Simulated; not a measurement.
**C2H4Si: interaction energy of a dimer with the counterpoise correction from a Python script**

How strongly do two molecules of C2H4Si bind, and how much of that is basis error? Aim: the interaction energy of a dimer with the counterpoise correction, for C2H4Si, run from a script.

All numbers are computed with the Python package of the program. Level of theory: Hartree-Fock/cc-pVDZ.

## Step 1: The system

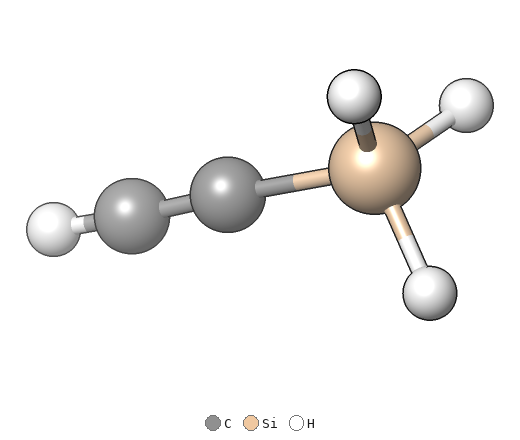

The starting structure, viewed from a chosen angle; carbon grey, silicon light orange, hydrogen white.

No structure file is read: the coordinates are typed or built in the script.

## Step 2: The code

Contents of run_dimer.py:

```python
# -*- coding: utf-8 -*-
"""Interaction energy of two C2H4Si molecules, with the counterpoise correction."""

import dft

BASIS_SET = "cc-pVDZ"
FUNCTIONAL = "HF"

FIRST = [
    ("C", (-0.5924, -1.9301, 0.1909)),
    ("C", (-0.269, -0.752, 0.0724)),
    ("Si", (0.2866, 1.0208, -0.1055)),
    ("H", (-0.9001, -2.8826, 0.2695)),
    ("H", (-0.0858, 1.5741, -1.4224)),
    ("H", (-0.2659, 1.8784, 0.9806)),
    ("H", (1.8263, 1.0914, 0.0144)),
]
SECOND = [
    ("C", (-3.1442, -4.021, 0.0019)),
    ("C", (-3.9286, -3.8029, 0.9204)),
    ("Si", (-5.1545, -3.4297, 2.2773)),
    ("H", (-2.4899, -4.2403, -0.7274)),
    ("H", (-5.9504, -4.6221, 2.6292)),
    ("H", (-4.4787, -2.8932, 3.4921)),
    ("H", (-6.1358, -2.3359, 1.7968)),
]

def energy(atoms, ghosts=()):
    molecule = dft.Crystal.molecule()
    for symbol, xyz in atoms:
        molecule = molecule.atom(symbol, xyz)
    calc = (
        molecule.calculation()
        .basis(gaussian=BASIS_SET)
        .functional(FUNCTIONAL)
    )
    deck = calc.input()
    if ghosts:
        deck = deck.set(dft.key.basis.gaussian.ghost_atoms, [{"symbol": s, "position_ang": list(xyz)} for s, xyz in ghosts])
    return dft.Session.from_dict(deck).plan().execute().report["free_energy_ev"]


def main():
    # ghost atoms carry the functions of the partner
    both = energy(FIRST + SECOND)
    alone = energy(FIRST) + energy(SECOND)
    ghosted = energy(FIRST, SECOND) + energy(SECOND, FIRST)
    print(f"dimer {both:.6f} eV")
    print(f"interaction, uncorrected   {23.060548 * (both - alone):8.3f} kcal/mol")
    print(f"interaction, counterpoise  {23.060548 * (both - ghosted):8.3f} kcal/mol")
    print(f"basis-set superposition    {23.060548 * (alone - ghosted):8.3f} kcal/mol")


if __name__ == "__main__":
    main()
```

## Step 3: The run

Launch:

```sh
$ python run_dimer.py
```

Standard output:

```text
dimer -19969.218558 eV
interaction, uncorrected      1.801 kcal/mol
interaction, counterpoise     2.080 kcal/mol
basis-set superposition       0.279 kcal/mol
```

Run time: 4.1 s. Hardware: 1 thread of Intel Xeon 6975P-C (Granite Rapids), shared host; peak memory 0.31 GiB.

## Step 4: What each run gave

One row for each of the 5 runs:

```tsv
run	system	ghost atoms	energy (eV)	SCF cycles	CPU time (s)
1	C4H8Si2	not set	-19969.2186	11	1.6
2	C2H4Si	not set	-9984.6483	11	0.27
3	C2H4Si	not set	-9984.6483	11	0.27
4	C2H4Si	a list of 7	-9984.6527	11	0.76
5	C2H4Si	a list of 7	-9984.6560	11	0.71
```

Totals carry meaning only in balanced differences at one level of theory.

## Step 5: Summary of results

| quantity | value |
| --- | --- |
| interaction energy, uncorrected | 1.801 kcal/mol |
| interaction energy, counterpoise | 2.080 kcal/mol |
| runs compared | 5 |

The pair is unbound at this geometry and level. Uncorrected it is 1.801 kcal/mol, with the counterpoise correction 2.080 kcal/mol; the difference, 0.28 kcal/mol, is the superposition error. The pose is repulsive. Reading the output:
- The dimer is a generated trial pose of unrelaxed monomers, not a minimum, so the figure is no binding energy, and the basis set is small.
- This level lacks the dispersion part of the attraction (electrostatics and induction are there), which can decide the sign where the interaction is weak.
